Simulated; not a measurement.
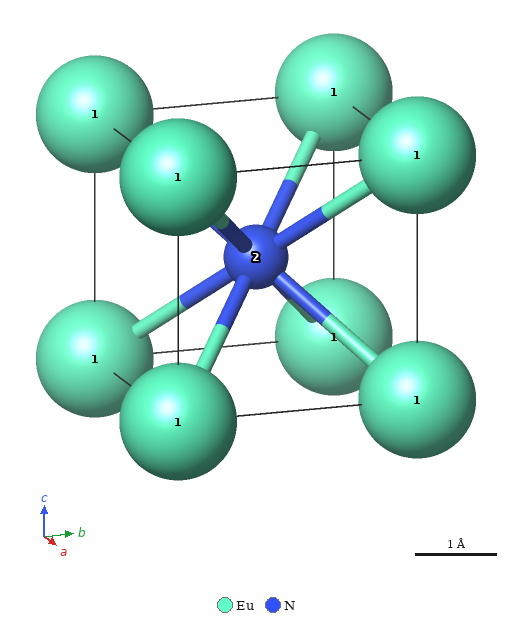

The structure (ball-and-stick view of the cell of the calculation, seen slightly off an axis; atoms are numbered from 1 in the order of the input). Near neighbours in the crystal (not all of them lie inside the picture): Eu has 8 N at 2.74 Å; N has 8 Eu at 2.74 Å.

EuN: single-point calculation

System: EuN (Pm-3m, 2 atoms in the cell).
Method: DFT, PBE, plane waves, PAW, Ueff = 6 eV on Eu f.

The structure was built on a prototype by a generator; it need not be a known phase. The run did not end well. Figures and captions count atoms from 1; the log counts them from 0 in places.

## Input file
```yaml
crystal:
  lattice:
    - [3.1600204666, 0.0, 0.0]
    - [0.0, 3.1600204666, 0.0]
    - [0.0, 0.0, 3.1600204666]
  atoms:
    - { symbol: Eu, position: [0.0, 0.0, 0.0], spin: 6.0 }
    - { symbol: "N", position: [0.5, 0.5, 0.5] }
  symmetry: { detect: false }
basis:
  ecutwfc: 420
  ecutrho_ratio: 4
kpoints:
  mp_grid: { grid: [10, 10, 10] }
hamiltonian:
  xc: pbe
  hubbard: { sites: [{ species: Eu, l: f, u_eff: 6.0 }] }
scf:
  occupations: { method: tetrahedron_uncorrected }
output:
  forces: true
  stress: true
magnetization:
  spin_polarized: true
```

Hardware: 2 threads of Arm Neoverse V2, 24 GiB of memory available, shared host.

Command:
```bash
dft run input.yaml --threads 2 --pin off --max-ram 2662MiB --backend cpu --events-out ev --progress --plain --runs-dir out
```

## The program's output
```
Eu: projections on atomic orbitals take those of the free atom [Kr 4d10] 4f7 5s2 5p6 5d0 6s2, of charge +0.00 (hamiltonian.pseudopotentials.projection_atoms); the dataset's partial waves leave at most 1.0e-3 of an orbital's norm unspanned inside its sphere
N: projections on atomic orbitals take those of the free atom [He] 2s2 2p3, of charge +0.00 (hamiltonian.pseudopotentials.projection_atoms); the dataset's partial waves leave at most 9.3e-9 of an orbital's norm unspanned inside its sphere
Engine: dft, aarch64-unknown-linux-gnu
Pseudopotentials: kind: paw
Pseudopotential: Eu, paw, valence charge 17, recommended cutoff 420 eV (normal), Eu.paw
Pseudopotential: N, paw, valence charge 5, recommended cutoff 420 eV (normal), N.paw
Functional definition: PBE
  parameter kappa = 0.804
  parameter beta = 0.06672455060314922
  exchange = pbe_x(kappa = kappa, mu = beta*pi^2/3)
  correlation = pbe_c(beta = beta)
Crystal: 2 atoms, lattice volume = 31.555 Å³
Basis set: ecut = 420 eV, 619 PW (Γ), exchange–correlation on 48×48×48 points (8 copies of the dense FFT grid, shifted against one another)
Bands: 18, of which v1, the nominal top of the filled ones, is band 11 counted from 1 (10 counted from 0)
Symmetry: 1 space group operations
k-points: 504 of 1000 (time reversal used)
Non-local potential: Eu, projectors of the file, l = 0: 3, l = 1: 2, l = 2: 2, l = 3: 3
Non-local potential: N, projectors of the file, l = 0: 2, l = 1: 2, l = 2: 1
PAW form: soft (Blöchl's): semilocal exchange-correlation on the pseudo side does not see the compensation charge
PAW one-centre angular grid: Eu, 590 points (default); XC on 64 Gauss nodes
PAW one-centre angular grid: N, 110 points (default); XC on 64 Gauss nodes
Initial density: superposition of atomic densities (chi_scale 0.1, normalization cell)
Starting moments: Σ|m| = 6 μB on 1 of 2 sites
Initial wavefunctions: pseudopotential atomic-orbital guess
Functional: x = pbe(κ = 0.804, μ = 0.2195149727645171), c = pbe(β = 0.06672455060314922)
SCF iter   1: F=—  HF=-9148.019080 eV  |F-HF|=—  |Δ(HF+E_count)|=         —  Δρ=3.18e-1 (↑2.75e-1 ↓3.18e-1)  dr2=7.90e0  dr2_m=2.45e1  M=6.000 μB ∫|m|=6.724 μB  β_m=1.00  ethr=3.10e-3  ⟨swp⟩=5.9  Hψ=76270  notcnv=0
preconditioner: auto → none  [metal: no gap  n_scr=6 (ndim 8)  ℏωp=29.6 eV  f_vac=0.000  sad-step TF]
SCF iter   2: F=—  HF=-9141.525705 eV  |F-HF|=—  |Δ(HF+E_count)|=    6.49e0  Δρ=1.14e-1 (↑1.14e-1 ↓4.56e-2)  dr2=1.29e0  dr2_m=1.74e0  M=6.282 μB ∫|m|=7.541 μB  β_m=1.00  ethr=3.10e-3  ⟨swp⟩=3.0  Hψ=51560  notcnv=0  defer=698
SCF iter   3: F=—  HF=-9143.519227 eV  |F-HF|=—  |Δ(HF+E_count)|=    1.99e0  Δρ=1.58e-2 (↑1.58e-2 ↓1.51e-2)  dr2=2.18e-1  dr2_m=2.49e-2  M=6.000 μB ∫|m|=7.484 μB  β_m=0.30  ethr=3.10e-3  ⟨swp⟩=3.3  Hψ=54404  notcnv=0  defer=1029
SCF iter   4: F=—  HF=-9146.859760 eV  |F-HF|=—  |Δ(HF+E_count)|=    3.34e0  Δρ=1.33e-2 (↑1.33e-2 ↓1.05e-2)  dr2=3.76e-2  dr2_m=2.44e-2  M=6.001 μB ∫|m|=7.544 μB  β_m=1.00  ethr=9.93e-4  ⟨swp⟩=3.0  Hψ=40058  notcnv=0  defer=1047
SCF iter   5: F=—  HF=-9148.689427 eV  |F-HF|=—  |Δ(HF+E_count)|=    1.83e0  Δρ=1.04e-2 (↑1.04e-2 ↓4.92e-3)  dr2=7.19e-2  dr2_m=5.57e-3  M=6.000 μB ∫|m|=7.676 μB  β_m=1.00  ethr=1.71e-4  ⟨swp⟩=3.2  Hψ=41723  notcnv=0  defer=1065
SCF iter   6: F=—  HF=-9149.520313 eV  |F-HF|=—  |Δ(HF+E_count)|=   8.31e-1  Δρ=1.20e-2 (↑1.20e-2 ↓4.07e-3)  dr2=7.79e-2  dr2_m=5.86e-3  M=6.000 μB ∫|m|=7.722 μB  β_m=1.00  ethr=1.71e-4  ⟨swp⟩=2.8  Hψ=40845  notcnv=0  defer=1116
SCF iter   7: F=—  HF=-9149.936312 eV  |F-HF|=—  |Δ(HF+E_count)|=   4.16e-1  Δρ=2.37e-3 (↑1.67e-3 ↓2.37e-3)  dr2=1.77e-3  dr2_m=8.31e-4  M=6.000 μB ∫|m|=7.675 μB  β_m=1.00  ethr=1.71e-4  ⟨swp⟩=3.2  Hψ=41039  notcnv=0  defer=1224
SCF iter   8: F=—  HF=-9150.118365 eV  |F-HF|=—  |Δ(HF+E_count)|=   1.82e-1  Δρ=1.85e-3 (↑1.85e-3 ↓1.10e-3)  dr2=2.04e-3  dr2_m=1.24e-4  M=6.000 μB ∫|m|=7.683 μB  β_m=1.00  ethr=8.06e-6  ⟨swp⟩=3.2  Hψ=42386  notcnv=0  defer=1436
SCF iter   9: F=—  HF=-9150.197642 eV  |F-HF|=—  |Δ(HF+E_count)|=   7.93e-2  Δρ=2.01e-3 (↑2.01e-3 ↓4.96e-4)  dr2=6.18e-4  dr2_m=4.34e-4  M=6.000 μB ∫|m|=7.671 μB  β_m=0.30  ethr=8.06e-6  ⟨swp⟩=3.5  Hψ=39490  notcnv=0  defer=1436
SCF iter  10: F=—  HF=-9150.236969 eV  |F-HF|=—  |Δ(HF+E_count)|=   3.93e-2  Δρ=6.19e-4 (↑4.71e-4 ↓6.19e-4)  dr2=1.48e-5  dr2_m=8.23e-5  M=6.000 μB ∫|m|=7.680 μB  β_m=1.00  ethr=2.81e-6  ⟨swp⟩=2.9  Hψ=37012  notcnv=0  defer=1439
SCF iter  11: F=—  HF=-9150.257575 eV  |F-HF|=—  |Δ(HF+E_count)|=   2.06e-2  Δρ=3.09e-4 (↑2.25e-4 ↓3.09e-4)  dr2=2.73e-5  dr2_m=1.40e-5  M=6.000 μB ∫|m|=7.683 μB  β_m=1.00  ethr=6.75e-8  ⟨swp⟩=4.0  Hψ=55432  notcnv=0  defer=1443
SCF iter  12: F=—  HF=-9150.267158 eV  |F-HF|=—  |Δ(HF+E_count)|=   9.58e-3  Δρ=1.63e-3 (↑1.63e-3 ↓1.07e-4)  dr2=7.58e-4  dr2_m=2.05e-4  M=6.000 μB ∫|m|=7.674 μB  β_m=0.30  ethr=6.75e-8  ⟨swp⟩=4.9  Hψ=54575  notcnv=0  defer=1444
Mixer restart at iter 12: flushing history
spin-set hold released at iteration 12 (settled: charge residual and site-moment steps within their bounds): the magnetisation degrees of freedom join the quasi-Newton model from the next iteration; the mixer history was flushed
SCF iter  13: F=—  HF=-9150.271842 eV  |F-HF|=—  |Δ(HF+E_count)|=   4.68e-3  Δρ=1.43e-3 (↑1.43e-3 ↓4.00e-4)  dr2=1.18e-3  dr2_m=8.84e-5  M=6.000 μB ∫|m|=7.692 μB  β_m=0.65  ethr=6.75e-8  ⟨swp⟩=4.4  Hψ=54028  notcnv=0  defer=1448
SCF iter  14: F=—  HF=-9150.276929 eV  |F-HF|=—  |Δ(HF+E_count)|=   5.09e-3  Δρ=4.61e-3 (↑4.61e-3 ↓9.13e-4)  dr2=9.19e-3  dr2_m=1.39e-3  M=6.000 μB ∫|m|=7.658 μB  β_m=0.54  ethr=6.75e-8  ⟨swp⟩=5.1  Hψ=65520  notcnv=0  defer=1460
SCF iter  15: F=—  HF=-9150.276457 eV  |F-HF|=—  |Δ(HF+E_count)|=   4.72e-4  Δρ=3.27e-4 (↑3.27e-4 ↓2.21e-4)  dr2=6.73e-5  dr2_m=9.33e-6  M=6.000 μB ∫|m|=7.685 μB  β_m=0.47  ethr=6.75e-8  ⟨swp⟩=4.9  Hψ=60477  notcnv=0  defer=1457
SCF iter  16: F=—  HF=-9150.276441 eV  |F-HF|=—  |Δ(HF+E_count)|=   1.56e-5  Δρ=1.51e-4 (↑1.51e-4 ↓1.32e-4)  dr2=1.20e-6  dr2_m=5.56e-6  M=6.000 μB ∫|m|=7.685 μB  β_m=0.70  ethr=6.75e-8  ⟨swp⟩=3.4  Hψ=37563  notcnv=0  defer=1457
SCF iter  17: F=—  HF=-9150.276446 eV  |F-HF|=—  |Δ(HF+E_count)|=   4.26e-6  Δρ=3.76e-5 (↑3.76e-5 ↓2.09e-5)  dr2=5.49e-7  dr2_m=1.47e-7  M=6.000 μB ∫|m|=7.686 μB  β_m=0.85  ethr=5.45e-9  ⟨swp⟩=3.0  Hψ=36668  notcnv=0  defer=1457
SCF iter  18: F=—  HF=-9150.276446 eV  |F-HF|=—  |Δ(HF+E_count)|=   3.55e-7  Δρ=5.54e-5 (↑5.54e-5 ↓4.39e-6)  dr2=1.12e-6  dr2_m=2.08e-7  M=6.000 μB ∫|m|=7.686 μB  β_m=0.93  ethr=2.49e-9  ⟨swp⟩=2.6  Hψ=24023  notcnv=0  defer=1458
```

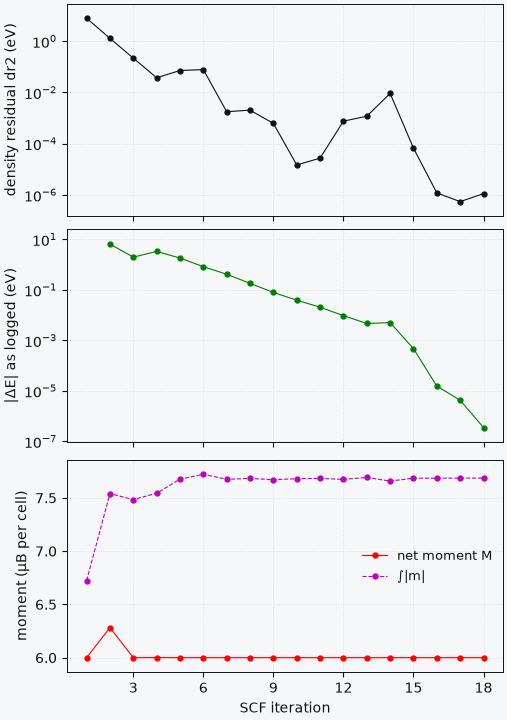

Convergence of the self-consistent field: density residual dr2, size of the energy change and magnetic moment against the SCF iteration. The run ended after 18 iterations. The net moment starts and ends at 6.0 μB per cell.

```
Error: SIGTERM received: cancelled by the caller after 18 completed SCF iterations
```

## Outcome

- outcome: stopped at the time limit
- space group (tolerance 0.01 Å): Pm-3m (221)
- wall time: 62 s (CPU time 1.9 min)
- peak memory: 0.87 GiB

Settings chosen away from the usual ones: scf.occupations.width = null, scf.occupations.method = "tetrahedron_uncorrected", crystal.symmetry = {"detect": false}. The run was cut off by its time limit, so the output is incomplete. The program warns: cancelled by the caller after 18 completed SCF iterations.
